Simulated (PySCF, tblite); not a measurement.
# C₅H₇NO: tautomers, NMR shifts, part 3 of 3

tblite 0.8.0 and PySCF 2.14.0. Atoms count from 0.

## (17) NMR shifts: GIAO PBE0/pcSseg-1

The job: settings as JSON, then the geometry in Å.

```
{"job": {"kind": "nmr", "xc": "PBE0", "basis": "pcSseg-1", "pop": false}, "charge": 0, "multiplicity": 1}
C     -2.635562    -0.025255     0.372695
N     -1.476028     0.178494    -0.446653
C     -0.349522     0.294430     0.112324
C      0.912333     0.502026    -0.674157
C      1.904674    -0.609005    -0.433651
C      3.043030    -0.450543     0.209998
O      4.050512    -0.304855     0.771702
H     -3.357221     0.789036     0.195890
H     -2.420904    -0.077744     1.459295
H     -3.142248    -0.955619     0.068147
H     -0.225947     0.227453     1.215964
H      1.358424     1.469852    -0.390111
H      0.643566     0.562011    -1.739899
H      1.681735    -1.625593    -0.770095
```

Method: GIAO PBE0/pcSseg-1 NMR shielding, non-relativistic, gas phase.

What it wrote:

```text
coarse grid: 11920 points
cycle   1  E = -324.1025644695  dE =  9.819e-01  |g| = 6.755e-01  |ddm| = 3.362e+00
cycle   2  E = -323.8469948973  dE =  2.556e-01  |g| = 1.362e+00  |ddm| = 1.381e+00
cycle   3  E = -324.1874411363  dE = -3.404e-01  |g| = 1.946e-01  |ddm| = 9.442e-01
cycle   4  E = -324.1956532965  dE = -8.212e-03  |g| = 7.299e-02  |ddm| = 1.979e-01
cycle   5  E = -324.1968812894  dE = -1.228e-03  |g| = 1.556e-02  |ddm| = 6.426e-02
cycle   6  E = -324.1969337631  dE = -5.247e-05  |g| = 5.274e-03  |ddm| = 1.516e-02
cycle   7  E = -324.1969381091  dE = -4.346e-06  |g| = 2.648e-03  |ddm| = 5.011e-03
final grid: 115848 points
cycle   8  E = -324.2484558897  dE = -6.001e-06  |g| = 1.241e-02  |ddm| = 2.281e-02
cycle   9  E = -324.2483455986  dE =  1.103e-04  |g| = 2.638e-02  |ddm| = 2.404e-02
cycle  10  E = -324.2484869810  dE = -1.414e-04  |g| = 2.147e-03  |ddm| = 1.734e-02
cycle  11  E = -324.2484880191  dE = -1.038e-06  |g| = 2.238e-04  |ddm| = 1.666e-03
cycle  12  E = -324.2484880279  dE = -8.843e-09  |g| = 1.401e-04  |ddm| = 2.967e-04
cycle  13  E = -324.2484880321  dE = -4.185e-09  |g| = 3.730e-05  |ddm| = 1.101e-04
cycle  14  E = -324.2484880324  dE = -2.678e-10  |g| = 1.205e-05  |ddm| = 3.516e-05
converged SCF energy = -324.2484880324

GIAO shielding tensors (ppm)
atom      isotropic    diamagn.    paramagn.     s11        s22        s33       span
  0 C      133.947     245.911    -111.964    104.846    118.855    178.140     73.294
  1 N     -105.721     326.851    -432.572   -449.989   -112.465    245.293    695.282
  2 C       16.408     256.641    -240.233    -83.714     44.047     88.891    172.605
  3 C      153.607     244.619     -91.012    138.639    144.398    177.786     39.147
  4 C      170.915     256.480     -85.565    141.072    166.975    204.699     63.626
  5 C      -17.323     259.440    -276.763   -100.511    -58.590    107.133    207.644
  6 O      -48.078     400.646    -448.725   -217.285    -73.891    146.941    364.226
  7 H       27.609      27.488       0.120     24.784     26.094     31.947      7.163
  8 H       28.467      29.517      -1.049     26.534     27.182     31.686      5.152
  9 H       27.594      28.124      -0.530     24.886     26.144     31.753      6.867
 10 H       23.876      33.016      -9.139     22.088     24.230     25.311      3.223
 11 H       28.732      29.985      -1.253     24.860     27.870     33.467      8.608
 12 H       28.369      29.421      -1.052     23.487     27.611     34.009     10.523
 13 H       28.566      28.924      -0.357     24.117     28.332     33.250      9.132
```

It took 22 s on 1 thread of Intel Xeon at 2.70GHz, shared host; peak memory 0.83 GiB.

The references, computed at this level on geometries of the same kind, shield at (ppm): 1H TMS 31.27, 13C TMS 184.4, 15N NH3 265.7, 17O H2O 334.6. Their shielding less the atom's gives the shift. The references are single molecules in the gas phase, so shifts against H2O, NH3, PH3, H3PO4 or CFCl3 are not on the usual liquid scales and can be off by tens of ppm. Atoms listed in one row are averaged.

| atoms | environment | σ (ppm) | δ (ppm) | δ scaled to CDCl3 |
| --- | --- | --- | --- | --- |
| C5 | central carbon of a ketene | -17.3 | 201.7 | 195.4 |
| C2 | C=N carbon | 16.4 | 168.0 | 162.6 |
| C0 | methyl carbon bonded to N | 133.9 | 50.5 | 48.5 |
| C3 | allylic sp3 CH2 | 153.6 | 30.8 | 29.4 |
| C4 | terminal carbon of a ketene | 170.9 | 13.5 | 12.6 |
| H10 | hydrogen on a C=N carbon | 23.88 | 7.39 | 7.22 |
| H7, H8, H9 | hydrogen on a methyl carbon bonded to N | 27.89 | 3.38 | 3.42 |
| H11, H12 | hydrogen on an allylic sp3 CH2 | 28.55 | 2.72 | 2.79 |
| H13 | hydrogen on a terminal carbon of a ketene | 28.57 | 2.70 | 2.78 |
| N1 | imine nitrogen | -105.7 | 371.4 | – |
| O6 | carbonyl oxygen | -48.1 | 382.6 | – |

The scaled column applies a straight-line fit of computed shieldings to shifts measured in CDCl3 (root-mean-square error 0.21 ppm for H, 2.0 ppm for C).

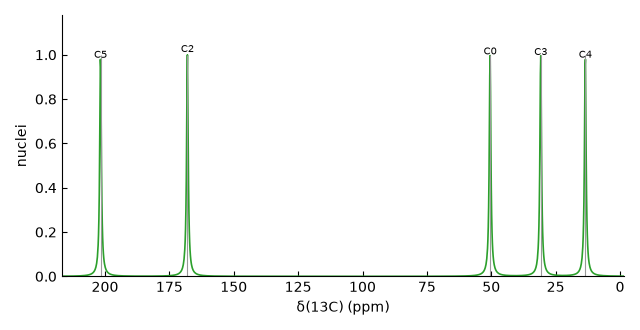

13C lines at the computed shifts, without couplings. Lines are broadened to a width of 0.75 ppm (Lorentzian).

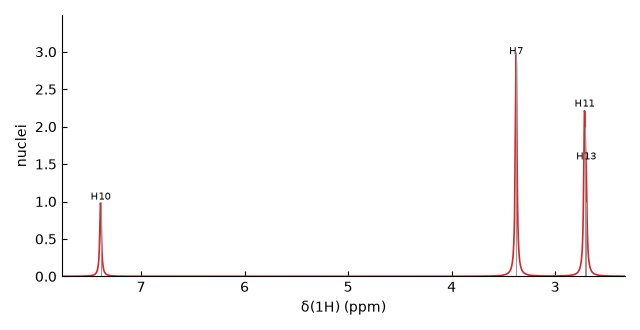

1H lines at the computed shifts, without couplings. Lines are broadened to a width of 0.02 ppm (Lorentzian).

## (18) NMR shifts (C₅H₇NO, C/N=C/CC#CO): GIAO PBE0/pcSseg-1

The job: settings as JSON, then the geometry in Å.

```
{"job": {"kind": "nmr", "xc": "PBE0", "basis": "pcSseg-1", "pop": false}, "charge": 0, "multiplicity": 1}
C     -2.695767    -0.626777    -0.314950
N     -1.463633    -0.655151     0.419599
C     -0.597459     0.231690     0.182165
C      0.714878     0.276181     0.917058
C      1.861716     0.372565     0.018868
C      2.781994     0.445654    -0.763773
O      3.787097     0.586664    -1.583381
H     -3.541699    -0.551714     0.387714
H     -2.825139    -1.581044    -0.851307
H     -2.769609     0.202912    -1.046832
H     -0.751974     1.025214    -0.580730
H      0.776096    -0.618064     1.557009
H      0.711753     1.151533     1.593022
H      4.007943    -0.267659    -1.977254
```

Level: GIAO PBE0/pcSseg-1 NMR shielding, non-relativistic, gas phase.

What it wrote:

```text
coarse grid: 11920 points
cycle   1  E = -324.0781488292  dE =  1.019e+00  |g| = 5.555e-01  |ddm| = 3.817e+00
cycle   2  E = -324.0447952552  dE =  3.335e-02  |g| = 6.980e-01  |ddm| = 9.824e-01
cycle   3  E = -324.1385652713  dE = -9.377e-02  |g| = 1.503e-01  |ddm| = 5.955e-01
cycle   4  E = -324.1430741221  dE = -4.509e-03  |g| = 4.992e-02  |ddm| = 1.284e-01
cycle   5  E = -324.1435344429  dE = -4.603e-04  |g| = 1.346e-02  |ddm| = 4.164e-02
cycle   6  E = -324.1435695418  dE = -3.510e-05  |g| = 3.400e-03  |ddm| = 1.237e-02
cycle   7  E = -324.1435714103  dE = -1.868e-06  |g| = 1.816e-03  |ddm| = 3.931e-03
final grid: 115848 points
cycle   8  E = -324.1944708042  dE = -2.452e-05  |g| = 7.423e-03  |ddm| = 2.348e-02
cycle   9  E = -324.1944616336  dE =  9.171e-06  |g| = 9.992e-03  |ddm| = 1.353e-02
cycle  10  E = -324.1944821591  dE = -2.053e-05  |g| = 2.184e-03  |ddm| = 8.057e-03
cycle  11  E = -324.1944832641  dE = -1.105e-06  |g| = 4.108e-04  |ddm| = 1.714e-03
cycle  12  E = -324.1944832945  dE = -3.037e-08  |g| = 1.417e-04  |ddm| = 3.483e-04
cycle  13  E = -324.1944832978  dE = -3.303e-09  |g| = 5.573e-05  |ddm| = 1.172e-04
cycle  14  E = -324.1944832984  dE = -6.721e-10  |g| = 1.405e-05  |ddm| = 4.664e-05
converged SCF energy = -324.1944832984

GIAO shielding tensors (ppm)
atom      isotropic    diamagn.    paramagn.     s11        s22        s33       span
  0 C      133.904     245.677    -111.773    104.719    118.806    178.187     73.469
  1 N     -105.515     326.731    -432.246   -451.216   -111.281    245.954    697.170
  2 C       18.076     256.193    -238.117    -82.698     45.959     90.966    173.664
  3 C      156.760     246.464     -89.704    142.965    150.213    177.104     34.139
  4 C      152.398     264.074    -111.675     71.890    101.282    284.023    212.134
  5 C       89.206     269.833    -180.627     -4.144     12.248    259.514    263.658
  6 O      293.520     386.934     -93.415    263.487    265.722    351.350     87.863
  7 H       27.619      27.206       0.413     24.770     26.136     31.950      7.181
  8 H       27.600      28.304      -0.704     24.949     26.150     31.702      6.753
  9 H       28.470      29.318      -0.848     26.562     27.175     31.673      5.111
 10 H       23.829      32.515      -8.686     21.880     24.122     25.486      3.606
 11 H       28.196      28.871      -0.675     23.661     27.643     33.284      9.623
 12 H       28.315      27.295       1.020     23.663     27.583     33.698     10.035
 13 H       28.513      31.603      -3.090     19.077     25.298     41.164     22.088
```

Run time: 21 s. Hardware: 1 thread of Intel Xeon at 2.70GHz, shared host; peak memory 0.88 GiB.

Shifts follow as δ = σ(reference) − σ, with reference shieldings (ppm) from runs at the same level and on the same kind of geometry: 1H TMS 31.27, 13C TMS 184.4, 15N NH3 265.7, 17O H2O 334.6. The references are single molecules in the gas phase, so shifts against H2O, NH3, PH3, H3PO4 or CFCl3 are not on the usual liquid scales and can be off by tens of ppm. Atoms listed in one row are averaged.

| atoms | environment | σ (ppm) | δ (ppm) | δ scaled to CDCl3 |
| --- | --- | --- | --- | --- |
| C2 | C=N carbon | 18.1 | 166.3 | 161.0 |
| C5 | alkyne carbon | 89.2 | 95.2 | 91.9 |
| C0 | methyl carbon bonded to N | 133.9 | 50.5 | 48.5 |
| C4 | alkyne carbon | 152.4 | 32.0 | 30.6 |
| C3 | propargylic sp3 CH2 | 156.8 | 27.6 | 26.3 |
| H10 | hydrogen on a C=N carbon | 23.83 | 7.44 | 7.27 |
| H7, H8, H9 | hydrogen on a methyl carbon bonded to N | 27.90 | 3.37 | 3.41 |
| H11, H12 | hydrogen on a propargylic sp3 CH2 | 28.26 | 3.01 | 3.07 |
| H13 | hydrogen on an oxygen bonded to C | 28.51 | 2.75 | – |
| N1 | imine nitrogen | -105.5 | 371.2 | – |
| O6 | oxygen bonded to C, H | 293.5 | 41.0 | – |

The scaled column applies a straight-line fit of computed shieldings to shifts measured in CDCl3 (root-mean-square error 0.21 ppm for H, 2.0 ppm for C).

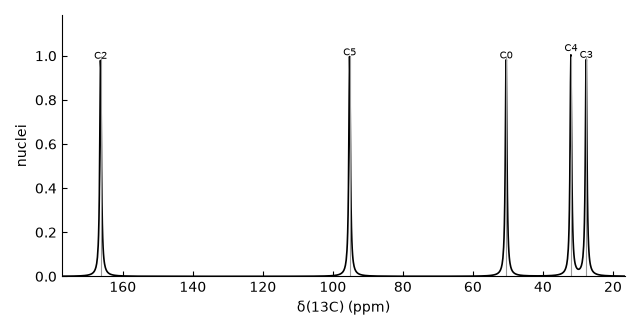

13C lines at the computed shifts, without couplings. Lines are broadened to a width of 0.55 ppm (Lorentzian).

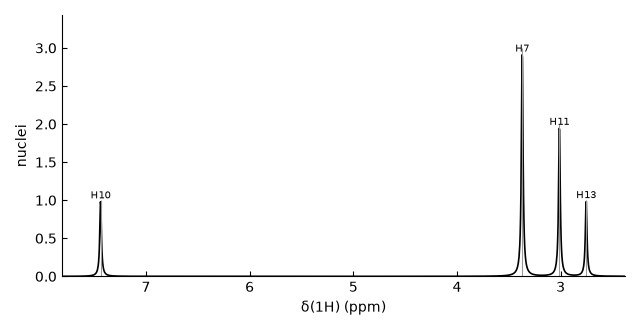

1H lines at the computed shifts, without couplings. Lines are broadened to a width of 0.02 ppm (Lorentzian).

## (19) Spectra of the species

The job: settings as JSON, then the geometry in Å.

```
{"job": {"kind": "ta", "tautomers": ["CN=CCC#CO"], "geom": {"xc": "PBE0", "basis": "def2-SVP", "d3": "d3bj", "grid": 1}, "hess": 1, "level": {"xc": "PBE0", "basis": "def2-TZVP", "d3": "d3bj", "solvents": ["tetrahydrofuran", "N,N-dimethylformamide"]}, "spectra": true}, "charge": 0, "multiplicity": 1}
C     -2.635562    -0.025255     0.372695
N     -1.476028     0.178494    -0.446653
C     -0.349522     0.294430     0.112324
C      0.912333     0.502026    -0.674157
C      1.904674    -0.609005    -0.433651
C      3.043030    -0.450543     0.209998
O      4.050512    -0.304855     0.771702
H     -3.357221     0.789036     0.195890
H     -2.420904    -0.077744     1.459295
H     -3.142248    -0.955619     0.068147
H     -0.225947     0.227453     1.215964
H      1.358424     1.469852    -0.390111
H      0.643566     0.562011    -1.739899
H      1.681735    -1.625593    -0.770095
```

What it wrote:

```text
nmr C/N=C/CC=C=O +0: GIAO PBE0/pcSseg-1 NMR shielding, non-relativistic, gas phase
nmr C/N=C/CC#CO +0: GIAO PBE0/pcSseg-1 NMR shielding, non-relativistic, gas phase
```

Run time: 43 s. Hardware: 1 thread of Intel Xeon at 2.70GHz, shared host; peak memory 0.88 GiB.

This step only lists the spectra that were run on the species above.

## (20) Outcome

The summary covers parts 1 to 3.

```
                                                              quantity                               value
                             strongest single infrared mode (GFN2-xTB)              2283 cm⁻¹, 1205 km/mol
                                          zero-point energy (GFN2-xTB)                       67.7 kcal/mol
                                                           point group                                  C1
                                  rotational constants (main isotopes)               11.61, 0.94, 0.91 GHz
               ΔH above the first form, form 0 (PBE0-D3(BJ)/def2-TZVP)                          0.0 kJ/mol
               ΔH above the first form, form 1 (PBE0-D3(BJ)/def2-TZVP)                        139.8 kJ/mol
                                13C shifts against TMS (PBE0/pcSseg-1)  201.7, 168.0, 50.5, 30.8, 13.5 ppm
1H shifts against TMS (PBE0/pcSseg-1, means over atoms taken as alike)          7.39, 3.38, 2.72, 2.70 ppm
                                15N shifts against NH3 (PBE0/pcSseg-1)                           371.4 ppm
                                17O shifts against H2O (PBE0/pcSseg-1)                           382.6 ppm
```

What this shows: No mode is imaginary among the 36: a minimum at this level. The strongest single mode, at 2283 cm⁻¹, moves mainly C5. Unscaled tight-binding wavenumbers are off by several per cent, some by more. Its intensities can rank the bands wrongly. The optimisation took 9 steps and gained 0.071 eV; among the close pairs (by a distance rule), C4–C5 changed most, from 1.293 to 1.317 Å (PBE0/def2-SVP). At PBE0-D3(BJ)/def2-TZVP the ΔH above the first form runs from 0.0 kJ/mol (form 0) to 139.8 kJ/mol (form 1). At PBE0/pcSseg-1: Shielding is most anisotropic at N1 (span 695 ppm, paramagnetic term -433 ppm).
